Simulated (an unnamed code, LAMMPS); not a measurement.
# Ionic liquid BMIM+ FSI- at 450 K (204 atoms): a short ab initio trajectory, part 3 of 3

Aim: follow ionic liquid BMIM+ FSI- at 450 K (204 atoms) for a short time with forces from DFT, then look at structure and electrons in the last frame.

unnamed code; Kohn-Sham DFT, PBE+D3(BJ), PAW (set soft_2), plane waves.

The cell: 48 C, 18 N, 90 H, 12 S, 24 O and 12 F. The network of contacts between molecules at the start is that of the classical potential that made the cell. The density was typed from a rule of thumb and may lie off the real one at this temperature. Sampling is at Γ alone, for a cell whose shortest periodic width is 13 Å.

So far, density (g/cm³): step 5 (distances and neighbours late in the run) 1.35.

## (6) Single point at the last frame

The last frame is solved again with fuller output, to read the electronic structure of a thermally displaced geometry.

File input.yaml:

```yaml
crystal:
  lattice:
    - [13.29799, 0.0, 0.0]
    - [0.0, 13.29799, 0.0]
    - [0.0, 0.0, 13.29799]
  atoms:
    - { symbol: C, position: [0.62515, 0.13597, 0.91263] }
    - { symbol: C, position: [0.51099, 0.14623, 0.92559] }
    - { symbol: C, position: [0.45869, 0.04641, 0.96834] }
    - { symbol: C, position: [0.3482, 0.05658, 0.99822] }
    - { symbol: "N", position: [0.27019, 0.09147, 0.92964] }
    - { symbol: C, position: [0.22147, 0.01643, 0.87465] }
    - { symbol: C, position: [0.12933, 0.06176, 0.8467] }
    - { symbol: "N", position: [0.12264, 0.15718, 0.88931] }
    - { symbol: C, position: [0.049, 0.23364, 0.86051] }
    - { symbol: C, position: [0.21, 0.17179, 0.93854] }
    - { symbol: H, position: [0.65382, 0.09244, 0.97699] }
    - { symbol: H, position: [0.6382, 0.09138, 0.84043] }
    - { symbol: H, position: [0.65374, 0.21205, 0.91242] }
    - { symbol: H, position: [0.4686, 0.16553, 0.85554] }
    - { symbol: H, position: [0.49897, 0.21333, 0.97549] }
    - { symbol: H, position: [0.51008, 0.0216, 0.02797] }
    - { symbol: H, position: [0.46284, 0.98379, 0.91241] }
    - { symbol: H, position: [0.314, 0.98729, 0.0258] }
    - { symbol: H, position: [0.34313, 0.10662, 0.06373] }
    - { symbol: H, position: [0.25991, 0.9474, 0.86134] }
    - { symbol: H, position: [0.06, 0.04379, 0.81044] }
    - { symbol: H, position: [0.06561, 0.26841, 0.78602] }
    - { symbol: H, position: [0.97648, 0.19925, 0.86042] }
    - { symbol: H, position: [0.04536, 0.29573, 0.91528] }
    - { symbol: H, position: [0.23463, 0.24286, 0.97033] }
    - { symbol: C, position: [0.31046, 0.8847, 0.232] }
    - { symbol: C, position: [0.41105, 0.93269, 0.25331] }
    - { symbol: C, position: [0.50489, 0.86417, 0.25759] }
    - { symbol: C, position: [0.57558, 0.90396, 0.33525] }
    - { symbol: "N", position: [0.6236, 0.99487, 0.30462] }
    - { symbol: C, position: [0.70392, 0.00652, 0.24395] }
    - { symbol: C, position: [0.7255, 0.10888, 0.2309] }
    [... 166 atom lines left out ...]
    - { symbol: O, position: [0.58018, 0.64006, 0.26411] }
    - { symbol: F, position: [0.7529, 0.60316, 0.24317] }
    - { symbol: S, position: [0.62411, 0.63242, 0.04191] }
    - { symbol: O, position: [0.69211, 0.71426, 0.06949] }
    - { symbol: O, position: [0.5193, 0.63841, 0.01207] }
    - { symbol: F, position: [0.66489, 0.59225, 0.93469] }
kpoints:
  mp_grid: { grid: [1, 1, 1] }
hamiltonian:
  xc: pbe
  dispersion: d3bj
scf:
  occupations: { method: gaussian, width: 0.025 }
output:
  forces: true
  stress: true
  populations: true
  dos:
    method: { smearing: { sigma: 0.1 } }
    de: 0.1
    projected: { site_lists: { C: [C], F: [F], H: [H], "N": ["N"], O: [O] } }
  eigenvalues: true
  write_density: true
  write_potential: true
  volumetric_format: npy
```

Command:

```sh
$ dft run input.yaml --threads 4 --pin off --max-ram 8192MiB --backend cpu --events-out ev --progress --plain --runs-dir out
```

Numbers of over 12 decimals in the logs are rounded to 6 here.

Output:

```text
[...]
Crystal: 204 atoms, lattice volume = 2351.571 Å³
Basis set: ecut = 420 eV, 45961 PW (Γ), exchange–correlation on 180×180×180 points (8 copies of the dense FFT grid, shifted against one another)
Bands: 540, of which v1, the nominal top of the filled ones, is band 336 counted from 1 (335 counted from 0)
Symmetry: 1 space group operations
[...]
k-points: 1
[...]
SCF iter   1: F=—  HF=-54519.305696 eV  |F-HF|=—  |Δ(HF+E_count)|=         —  Δρ=6.05e-3  dr2=1.97e0  ethr=1.77e-3  ⟨swp⟩=6.0  Hψ=2615  notcnv=0  defer=60
[...]
SCF iter  11: F=-54518.580914 eV  HF=-54518.580914 eV  |F-HF|=4.95e-9  |Δ(HF+E_count)|=   1.52e-8  Δρ=1.49e-6  dr2=5.70e-8  ethr=1.49e-11  ⟨swp⟩=20.0  Hψ=4850  notcnv=0
SCF 1 converged in 11 iterations: F = -54518.580914 eV  dr2 = 5.70e-8
[...]
WARN: The input density's exchange-correlation potential varies sharply where the density is thin. Do not read a vacuum level from v_tot or v_xc, or from such a field of the output density. On a cell that repeats whose density bears no net charge and no dipole along the vacuum's axis use v_es (v_loc + v_h of the components); [...]
SCF converged after 11 iterations
Free energy (F): -54518.580914 eV
[...]
Internal energy: -54518.580914 eV  (E = F + TS)
E sigma→0 (E₀):  -54518.580914 eV
Fermi energy:    1.670541 eV
[...]
--- Forces (eV/Å), atoms counted from 1 ---
  atom   1  C     -1.28302247    -1.31548004    -1.01396896
  atom   2  C     -1.48146254    -0.27467250     0.26523015
  atom   3  C      0.55605776     0.73847400    -1.72188373
  atom   4  C      0.55390940     0.71115104     2.24589102
  atom   5  N     -0.45849330    -0.95103533    -0.72118887
  atom   6  C     -2.40893679     2.92012035    -0.71789891
  atom   7  C      0.71807831    -0.41082626     0.42376950
  atom   8  N      2.05308060    -0.55437801    -0.33205635
  atom   9  C      0.43082152     1.00693314    -0.01612229
  atom  10  C      0.35766544     1.05616662     0.12016934
  atom  11  H      0.21812054     0.24935409    -0.21359148
  atom  12  H      0.28856072     0.89270050     1.15925641
  atom  13  H      0.73555667     0.13703545    -0.26610218
  atom  14  H      0.63620975    -0.00751736     0.18917179
[...]
atom 203  O     -0.01903603     1.43910317     0.44385965
  atom 204  F      0.92037558    -0.24900943     0.16329113
  max |Σ_I F_I| component: 1.29e-4 eV/Å
--- Stress (GPa, compression-positive) ---
        0.812387      -0.088624       0.825492
       -0.088624       0.567274      -0.308474
        0.825492      -0.308474       0.574027
  P = ⅓ Tr σ = 0.6512 GPa (6.512 kbar)
--- Band table (eV) ---
[...]
--- Löwdin populations: 204 sites ---
  site symbol       q [e]
     0      C      4.4352
     1      C      4.2609
     2      C      4.2745
[...]
203      F      7.4087
  spilling = 0.016816 (of n_electrons = 672.000000)
```

It took 52 s on 4 threads of Arm Neoverse V2, shared host; peak memory 3.5 GiB.

The program notes that the exchange-correlation potential is rough where the density is thin.

Numbers from this run:

| Quantity | Value |
| --- | --- |
| free energy | -54518.5809 eV |
| free energy per atom | -267.2479 eV/atom |
| SCF cycles | 11 |
| pressure | 0.6512 GPa |
| r.m.s. force component | 1.091 eV/Å |
| longest force | 6.712 eV/Å |
| Fermi energy | 1.671 eV |
| gap (highest filled to lowest empty level) | 2.68 eV |
| spilling of the projection | 0.01682 |

Neighbours are counted within 1.34 Å (H-C), 1.85 Å (C-C), 1.79 Å (C-N), 1.93 Å (O-S), 2.08 Å (N-S), 1.98 Å (F-S), the cutoffs taken from the dynamics.

Length of the force by element and coordination:

```
element  coordination  atoms  mean length of the force (eV/Å)  spread  least  most
      C           all     48                             2.19    1.21  0.332  6.71
      C             3     18                             2.26    1.47  0.929  6.71
      C             4     30                             2.14    1.01  0.332  5.17
      F           all     12                             1.25   0.622  0.360  2.34
      H           all     90                             1.02   0.429  0.187  2.04
      N           all     18                             2.38    1.20  0.483  4.97
      N             2      6                             1.50   0.735  0.483  2.96
      N             3     12                             2.82    1.14   1.28  4.97
      O           all     24                             1.47   0.639   0.53  2.87
      S           all     12                             2.74    1.14  0.789  4.86
```

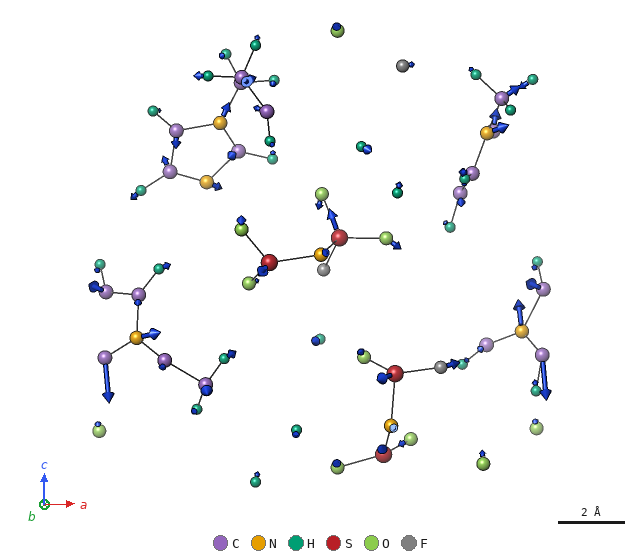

Forces as arrows; the longest in the cell is 6.71 eV/Å. Drawn is a slice 4 Å thick, seen along the normal of the ac plane. Bonds to atoms that aren't drawn are left out.

Löwdin charges by element and coordination (they lack the spilled electrons, 0.055 e an atom on average):

```csv
element,coordination,atoms,mean charge (e),spread,least,most
C,all,48,-0.195,0.166,-0.489,0.130
C,3,18,-0.0118,0.0687,-0.0747,0.130
C,4,30,-0.305,0.0941,-0.489,-0.156
F,all,12,-0.400,0.0263,-0.468,-0.370
H,all,90,0.209,0.0294,0.119,0.256
N,all,18,-0.239,0.422,-0.864,0.0776
N,2,6,-0.835,0.0251,-0.864,-0.783
N,3,12,0.0588,0.0144,0.0275,0.0776
O,all,24,-0.731,0.0266,-0.780,-0.678
S,all,12,2.37,0.0452,2.30,2.44
```

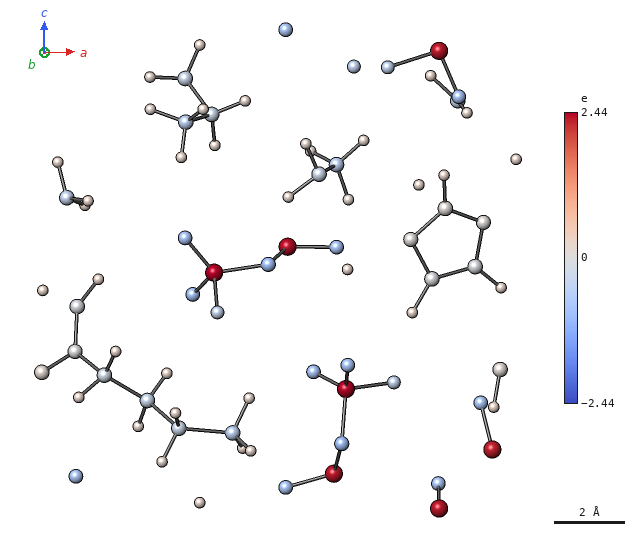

Atoms coloured by Löwdin charge. Drawn is a slice 4 Å thick, seen along the normal of the ac plane. Bonds to atoms that aren't drawn are left out.

Density of states as counts of states in windows of 1 eV (from the Fermi level), total and the larger projections:

```
from (eV)  to (eV)  total   C p   O p  H s  N p   F p  C s
      -14      -13   17.2   1.2   0.4  1.6  3.2   1.5  3.4
      -13      -12   21.0   5.5   0.1  3.1  5.0   0.4  4.9
      -12      -11   21.0   5.1   0.5  3.1  1.9   3.1  3.8
      -11      -10   22.7   5.7   0.7  4.3  1.3   3.3  3.6
      -10       -9   28.8   6.0   2.5  3.3  4.2   4.6  2.1
       -9       -8   52.4  14.3   8.7  5.5  8.6   4.6  1.1
       -8       -7   64.4  23.9   7.9  9.1  6.7   8.4  0.9
       -7       -6   60.7  19.5   8.2  7.9  3.7  16.9  0.3
       -6       -5   58.3  16.9  13.0  7.5  3.0  13.8  0.3
       -5       -4   62.9  18.1  23.0  8.1  6.2   4.0  0.3
       -4       -3   66.5  16.9  28.1  7.1  8.9   3.0  0.2
       -3       -2   38.6  10.9  17.7  2.7  4.9   1.2  0.1
       -2       -1    7.0   0.0   3.7  0.0  2.9   0.1  0.0
       -1        1    0.0   0.0   0.0  0.0  0.0   0.0  0.0
        1        2    7.0   3.7   0.0  0.4  2.3   0.0  0.1
        2        3   20.2  10.4   1.0  1.0  3.2   0.5  0.3
        3        4   25.5   2.8   2.6  3.9  1.4   1.1  1.5
        4        5   47.6   5.4   3.6  8.5  1.7   1.0  3.2
```

Between -26 and -14 eV lie 127 more states.

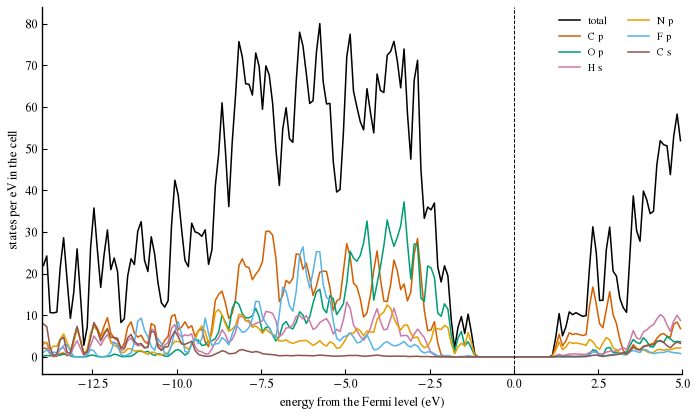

Total and projected density of states, with the broadening of the input.

Not all projections were asked for or kept, so they needn't add up to the total.

The levels nearest the highest filled one (over half full), pooled over k-points and spins:

| level less the highest filled one (eV) | occupation |
| --- | --- |
| -0.870 | 2 |
| -0.749 | 2 |
| -0.674 | 2 |
| -0.578 | 2 |
| -0.249 | 2 |
| 0 | 2 |
| 2.68 | 0 |
| 2.95 | 0 |
| 3.14 | 0 |
| 3.34 | 0 |
| 3.55 | 0 |
| 3.66 | 0 |

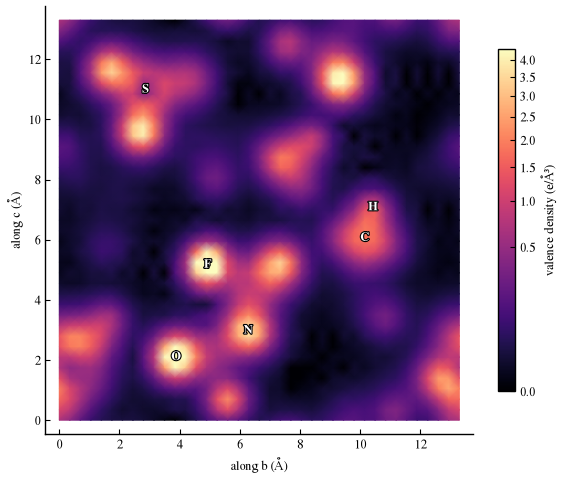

Valence density in the bc plane at fractional x = 0.020, with atoms of C and H and S and N and F and O within 0.2 Å of it. It is the smooth field of the valence electrons, not physical close to the nuclei. The map starts off the cell's origin, so that atoms lie inside it. The colour scale is stretched toward low values.

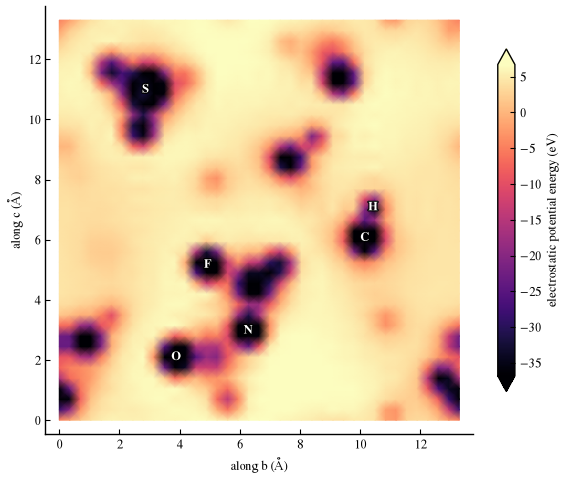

Electrostatic potential energy in the bc plane at fractional x = 0.020, with atoms of C and H and S and N and F and O within 0.2 Å of it. With pseudopotentials it is smooth inside the atoms' cores, unlike the true potential. The map starts off the cell's origin, so that atoms lie inside it.

Mean Löwdin charges: C -0.19, F -0.40, H +0.21, N -0.24, O -0.73, S +2.37 e (they miss 1.7 % of the electrons, so they add up to more than the cell's charge). The largest share in the top eV of filled states is O p (55 % of the projected weight), and in the lowest eV of empty states C p (58 % of the projected weight).

Local excerpt of 13 atoms (numbers count through the whole input) about C60, which bears the longest force; x, y, z are measured from there.

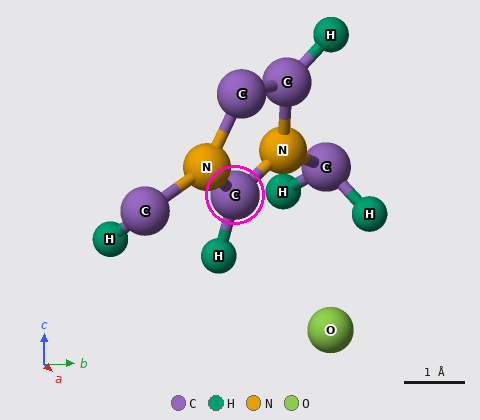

The atoms of the table, within 3.2 Å (arrows a, b, c point along x, y, z); some may hide others; the central atom is ringed.

```csv
atom,x,y,z,distance (Å),bonds,Löwdin charge (e),Fx,Fy,Fz (eV/Å)
C60,0.00,0.00,0.00,0.00,3,0.13,0.34,-3.22,-5.88
H75,-0.20,-0.24,-1.07,1.12,1,0.25,-0.10,0.18,0.98
N58,-0.55,0.92,0.65,1.26,3,0.07,-0.31,2.42,3.89
N55,0.92,-0.65,0.66,1.30,3,0.03,2.82,-2.44,0.91
C57,0.10,0.87,1.93,2.12,3,-0.07,-1.90,3.27,0.66
C56,1.02,-0.07,1.91,2.17,3,-0.07,-0.14,-0.85,-0.82
C59,-1.56,1.84,0.16,2.42,4,-0.34,-0.71,-0.70,-0.41
C54,1.69,-1.85,0.07,2.50,4,-0.18,-0.19,0.72,-0.79
H69,0.91,-2.30,-0.53,2.53,1,0.22,0.02,-0.29,-0.37
H73,-2.34,1.25,-0.38,2.68,1,0.23,0.46,0.39,0.38
H72,-1.11,2.51,-0.59,2.80,1,0.22,-0.20,0.24,0.59
O163,-0.06,1.65,-2.37,2.89,1,-0.72,-0.16,-0.47,0.71
H71,-0.03,1.65,2.70,3.16,1,0.21,-0.36,-0.47,-0.64
```

The column of bonds counts only the pairs H-C within 1.34 Å, C-C within 1.85 Å, C-N within 1.79 Å, O-S within 1.93 Å, N-S within 2.08 Å, F-S within 1.98 Å; other neighbours, such as metal atoms beside each other in a compound, aren't counted, and periodic images can show an atom twice.

## (7) Results

| Quantity | Value |
| --- | --- |
| mean temperature, second half | 492.2 K |
| temperature swing, second half | 14.64 K |
| free energy per atom | -267.2479 eV/atom |
| pressure | 0.6512 GPa |
| r.m.s. force component | 1.091 eV/Å |
| gap (highest filled to lowest empty level) | 2.68 eV |
| wall time of the 3 DFT runs | 32 min |

In words: Over the second half of 55 fs the temperature averages 492 K with swings of 15 K r.m.s. The run spans 0.06 ps, too short for its means to be equilibrium values. Counting bonds as in the table, 62 % of C atoms have 4, all F atoms have 1, all H atoms have 1 and 67 % of N atoms have 3 bonded neighbours. The highest filled and lowest empty levels differ by 2.68 eV (at Γ alone); a semilocal functional tends to put such gaps too low. In a disordered cell it changes from sample to sample and from frame to frame.

What to keep in mind: The network of contacts between molecules at the start is that of the classical potential that made the cell; DFT moved the atoms only locally, and no bond changed. The pressure of a single frame lacks the kinetic term, about 0.59 GPa here.

[Logs are printed without paths, hosts, clocks, repeated set-up lines and the standing remarks that a program may print on its own settings, such as how far it seeks lower states.]

[Hosts, paths, dates, database ids (printed as entryN), source tags and the programs' standing remarks are cut or masked in the printed files.]
